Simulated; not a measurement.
# How the atoms sit in CdO

CdO, hexagonal, space group P6₃mc (No. 186); a = 3.624 Å and c = 5.659 Å. This is the relaxed structure, by PBEsol.

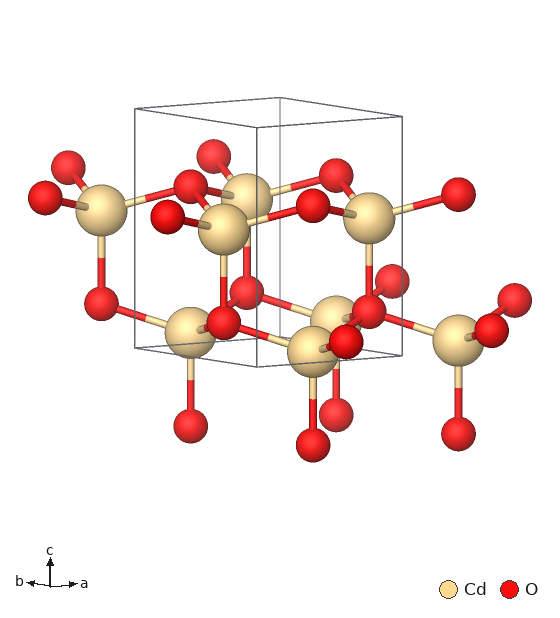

The frame is the conventional cell. Atoms beyond the cell are drawn where they complete the neighbours of those inside.

**How many O atoms surround each Cd, and how are they arranged?** Four O, at the corners of a tetrahedron, 2.18–2.21 Å away.

**And seen from O: to which atoms is it bound?** To four Cd.

**Which formula do these two numbers give?** Each Cd has 4 bonds to O and each O has 4 to Cd, so there is 4/4 = 1 O for each Cd: CdO.

This arrangement was built for the calculation; it isn't taken from a measured crystal.

Run time: 23 s on 4 threads of Arm Neoverse V1, shared host (cell relaxation, PBEsol, CdO, 8 atoms, k-mesh 8×5×5, cutoff 420 eV).
